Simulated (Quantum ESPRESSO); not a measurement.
# blue phosphorene, 1 layer, stepped through the field along the normal, part 2 of 4

Wanted: a table for blue phosphorene, 1 layer against the field along the normal, and what can be fitted to it.

Quantum ESPRESSO 7.5; plane-wave DFT, PBE, GBRV ultrasoft pseudopotentials.

So far. Step 2 (Variable-cell relaxation of the reference):  The last row is no step: it is a fresh SCF in the final cell with a new plane-wave basis, +0 meV from the row before.

### Step 3. Self-consistent run, 0 V/Å

The self-consistent run of this member.

Level of this step: plane-wave DFT, PBE, GBRV ultrasoft pseudopotentials (Quantum ESPRESSO 7.5).

File m0.scf.in:

```
&control
  prefix = 'm0.scf'
  outdir = './out'
  pseudo_dir = './pseudo'
  calculation = 'scf'
  tprnfor = .true.
  tefield = .true.
  dipfield = .true.
/
&system
  ibrav = 0
  nat = 2
  ntyp = 1
  ecutwfc = 40
  ecutrho = 200
  occupations = 'smearing'
  smearing = 'fd'
  degauss = 0.002
  edir = 3
  emaxpos = 0.97
  eopreg = 0.04
  eamp = 0.0
  nbnd = 11
/
&electrons
  conv_thr = 1e-09
  mixing_beta = 0.4
  electron_maxstep = 120
  mixing_mode = 'plain'
/
ATOMIC_SPECIES
  P   30.9738  p_pbe_v1.5.uspp.F.UPF
CELL_PARAMETERS angstrom
  3.25302999600000 0.00000000000000 0.00000000000000
  -1.62651499800000 2.81720661600000 0.00000000000000
  0.00000000000000 0.00000000000000 18.24000000000000
ATOMIC_POSITIONS crystal
  P   0.666666666700 0.333333333300 0.465873139800
  P   0.333333333300 0.666666666700 0.534126860200
K_POINTS automatic
  12 12 1 0 0 0
```

On the command line:

```console
$ OMP_NUM_THREADS=1 mpirun -n 4 pw.x -nk 4 -in m0.scf.in > m0.scf.out
```

Output:

```text
[banner, memory and clock lines left out]
Program PWSCF v.7.5 starts
[citation notice left out]

[...]
bravais-lattice index     =            0
     lattice parameter (alat)  =       6.1473  a.u.
     unit-cell volume          =    1128.0496 (a.u.)^3
     number of atoms/cell      =            2
     number of atomic types    =            1
     number of electrons       =        10.00
     number of Kohn-Sham states=           11
     kinetic-energy cutoff     =      40.0000  Ry
     charge density cutoff     =     200.0000  Ry
     scf convergence threshold =      1.0E-09
     mixing beta               =       0.4000
     number of iterations used =            8  plain     mixing
     Exchange-correlation=  SLA  PW   PBX  PBC
                           (   1   4   3   4   0   0   0)

[...]
PseudoPot. # 1 for P  read from file:
     ./pseudo/p_pbe_v1.5.uspp.F.UPF
     Pseudo is Ultrasoft + core correction, Zval =  5.0
     Generated by new atomic code, or converted to UPF format
     Using radial grid of  903 points,  6 beta functions with:
                l(1) =   0
                l(2) =   0
                l(3) =   1
                l(4) =   1
                l(5) =   2
                l(6) =   2
     Q(r) pseudized with  8 coefficients,  rinner =    1.300   1.300   1.300
                                                       1.300   1.300

     atomic species   valence    mass     pseudopotential
     P                 5.00    30.97380     P ( 1.00)

     No symmetry found

[...]
number of k points=    74  Fermi-Dirac smearing, width (Ry)=  0.0020
[...]
Dense  grid:    53765 G-vectors     FFT dimensions: (  27,  27, 160)

     Smooth grid:    38635 G-vectors     FFT dimensions: (  25,  25, 144)

     Initial potential from superposition of free atoms

     starting charge       9.9997, renormalised to      10.0000

     negative rho (up, down):  7.064E-05 0.000E+00

     Adding external electric field

     Computed dipole along edir(3) :
        Dipole               -0.0000 Ry au,         -0.0000 Debye
        Dipole field         -0.0000 Ry au,

        Potential amp.        0.0000 Ry
        Total length         33.0899 bohr

     Starting wfcs are    8 randomized atomic wfcs +    3 random wfcs

     per-process dynamical memory:    43.4 Mb

     Self-consistent Calculation

     iteration #  1     ecut=    40.00 Ry     beta= 0.40
     Davidson diagonalization with overlap
     ethr =  1.00E-02,  avg # of iterations =  8.1

     Threshold (ethr) on eigenvalues was too large:
     Diagonalizing with lowered threshold

     Davidson diagonalization with overlap
     ethr =  3.24E-04,  avg # of iterations =  4.5

     negative rho (up, down):  1.103E-04 0.000E+00

     Adding external electric field

     Computed dipole along edir(3) :
        Dipole               -0.0000 Ry au,         -0.0000 Debye
        Dipole field         -0.0000 Ry au,

        Potential amp.        0.0000 Ry
        Total length         33.0899 bohr

     total energy              =     -31.03264865 Ry
     estimated scf accuracy    <       0.03204219 Ry

     iteration #  2     ecut=    40.00 Ry     beta= 0.40
[...]
negative rho (up, down):  1.406E-04 0.000E+00

[...]
Dipole                0.0001 Ry au,          0.0003 Debye
[...]
total energy              =     -31.03153083 Ry
     estimated scf accuracy    <       0.00878189 Ry

     iteration #  3     ecut=    40.00 Ry     beta= 0.40
[...]
negative rho (up, down):  1.507E-04 0.000E+00

[...]
Dipole               -0.0003 Ry au,         -0.0008 Debye
[...]
total energy              =     -31.03193881 Ry
     estimated scf accuracy    <       0.00027913 Ry

     iteration #  4     ecut=    40.00 Ry     beta= 0.40
[...]
negative rho (up, down):  1.586E-04 0.000E+00

[...]
Dipole                0.0010 Ry au,          0.0026 Debye
[...]
total energy              =     -31.03208457 Ry
     estimated scf accuracy    <       0.00001191 Ry

     iteration #  5     ecut=    40.00 Ry     beta= 0.40
[...]
negative rho (up, down):  1.635E-04 0.000E+00

[...]
Dipole               -0.0009 Ry au,         -0.0022 Debye
[...]
total energy              =     -31.03210145 Ry
     estimated scf accuracy    <       0.00000540 Ry

     iteration #  6     ecut=    40.00 Ry     beta= 0.40
[...]
negative rho (up, down):  1.666E-04 0.000E+00

[...]
Dipole                0.0000 Ry au,          0.0000 Debye
[...]
total energy              =     -31.03210235 Ry
     estimated scf accuracy    <       0.00000293 Ry

     iteration #  7     ecut=    40.00 Ry     beta= 0.40
[...]
negative rho (up, down):  1.687E-04 0.000E+00

[...]
Dipole                0.0000 Ry au,          0.0001 Debye
[...]
total energy              =     -31.03210280 Ry
     estimated scf accuracy    <       0.00000005 Ry

     iteration #  8     ecut=    40.00 Ry     beta= 0.40
[...]
negative rho (up, down):  1.699E-04 0.000E+00

[...]
Dipole               -0.0000 Ry au,         -0.0000 Debye
[...]
total energy              =     -31.03210306 Ry
     estimated scf accuracy    <          9.3E-09 Ry

     iteration #  9     ecut=    40.00 Ry     beta= 0.40
[...]
negative rho (up, down):  1.717E-04 0.000E+00

[...]
Dipole               -0.0000 Ry au,         -0.0001 Debye
[...]
End of self-consistent calculation

          k = 0.0000 0.0000 0.0000 (  4845 PWs)   bands (ev):

   -17.5847  -9.8198  -3.8206  -3.3812  -3.3812   0.6538   0.6538   0.6599
     1.9866   2.4126   3.3142

          k = 0.0000 0.0962 0.0000 (  4821 PWs)   bands (ev):

   -17.4705  -9.7398  -4.2813  -3.7515  -3.6382   0.3459   0.9801   1.5014
     2.1398   2.5344   3.4175

[...]
the Fermi energy is    -2.1593 ev

!    total energy              =     -31.03210305 Ry
     estimated scf accuracy    <          7.2E-10 Ry
     smearing contrib. (-TS)   =      -0.00000000 Ry
     internal energy E=F+TS    =     -31.03210305 Ry

     The total energy is F=E-TS. E is the sum of the following terms:
     one-electron contribution =    -148.64817401 Ry
     hartree contribution      =      75.76331538 Ry
     xc contribution           =     -11.78338447 Ry
     ewald contribution        =      53.63614005 Ry
     electric field correction =       0.00000000 Ry

     convergence has been achieved in   9 iterations

     negative rho (up, down):  1.717E-04 0.000E+00

     Forces acting on atoms (cartesian axes, Ry/au):

     atom    1 type  1   force =    -0.00000014   -0.00000014   -0.00135569
     atom    2 type  1   force =     0.00000014    0.00000014    0.00135569

     Total force =     0.001917     Total SCF correction =     0.000033

[...]
```

It took 19 s on 4 MPI ranks of Arm Neoverse V1, shared host; peak memory 0.35 GiB.

This step gave:

* free energy: -422.2133 eV
* Fermi energy: -2.159 eV
* dipole along the normal: -2.08e-5 e·Å
* valence top, on the run's zero: -3.370 eV
* conduction bottom, on the run's zero: -1.383 eV
* gap by band count: 1.987 eV

### Step 4. Electrostatic potential, 0 V/Å

plot_num = 11 writes the bare and Hartree potential, from which vacuum levels or, in a crystal, the mean potential are read.

File m0.pot.in:

```
&inputpp
  prefix = 'm0.scf'
  outdir = './out'
  filplot = 'm0.pot.dat'
  plot_num = 11
/
```

On the command line:

```console
$ OMP_NUM_THREADS=1 mpirun -n 4 pp.x -in m0.pot.in > m0.pot.out
```

Output:

```text
[banner, memory and clock lines left out]
Program POST-PROC v.7.5 starts

          URL

     ./out/m0.scf.save/

     IMPORTANT: XC functional enforced from input :
     Exchange-correlation= PBE
                           (   1   4   3   4   0   0   0)
     Any further DFT definition will be discarded
     Please, verify this is what you really want

     negative rho (up, down):  1.717E-04 0.000E+00

     Adding external electric field

     Computed dipole along edir(3) :
        Dipole               -0.0000 Ry au,         -0.0001 Debye
        Dipole field         -0.0000 Ry au,

        Potential amp.        0.0000 Ry
        Total length         33.0899 bohr

     Calling punch_plot, plot_num =  11

     Adding external electric field

     Computed dipole along edir(3) :
        Dipole               -0.0000 Ry au,         -0.0001 Debye
        Dipole field         -0.0000 Ry au,

        Potential amp.        0.0000 Ry
        Total length         33.0899 bohr

     Writing data to file  m0.pot.dat
     Message from routine chdens:
     namelist plot not found or invalid, exiting
```

The job ended after 0.8 s (4 MPI ranks; peak memory 0.09 GiB).

Numbers from this step:

| Item | Value |
| --- | --- |
| slope of the potential above | 4.80e-5 eV/Å |
| upper vacuum line continued to the top atoms, over the valence top | 6.188 eV |
| slope of the potential below | -3.90e-5 eV/Å |
| lower vacuum line continued to the bottom atoms, over the valence top | 6.188 eV |
| vacuum level at the upper face over the valence top of the mesh | 6.189 eV |
| vacuum level at the lower face over the valence top of the mesh | 6.188 eV |

Electrostatic potential energy of an electron, with the sawtooth; zero at the highest filled level of the SCF mesh. Potential energy, planar mean against z:

```csv
z (Å),"potential energy, planar mean (eV)"
0,6.19
1,6.19
2,6.19
3,6.19
4,6.19
5,6.19
6,6.15
7,5.50
8,-4.54
9,-9.06
10,-10.0
11,4.82
12,6.11
13,6.18
14,6.19
15,6.19
16,6.19
17,6.19
18,6.19
```

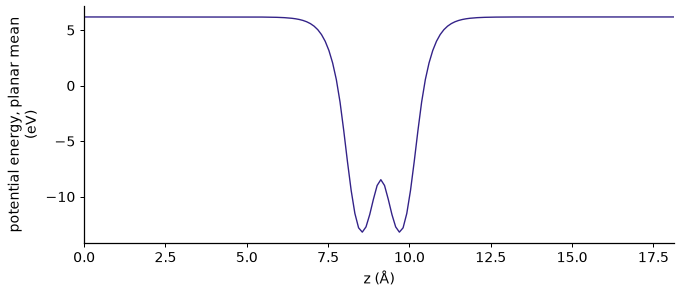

Potential energy, planar mean, plotted against z.

(Continued in part 3 of 4.)

[Logs are printed without paths, hosts, clocks, repeated set-up lines and the standing remarks that a program may print on its own settings, such as how far it seeks lower states.]

[Hosts, paths, dates, database ids (printed as entryN), source tags and the programs' standing remarks are cut or masked in the printed files.]

[Maps of the electrostatic potential energy from the unnamed code leave out the sawtooth potential of an applied field or a dipole correction, so their vacuum need not be flat; planar profiles and work functions include it.]
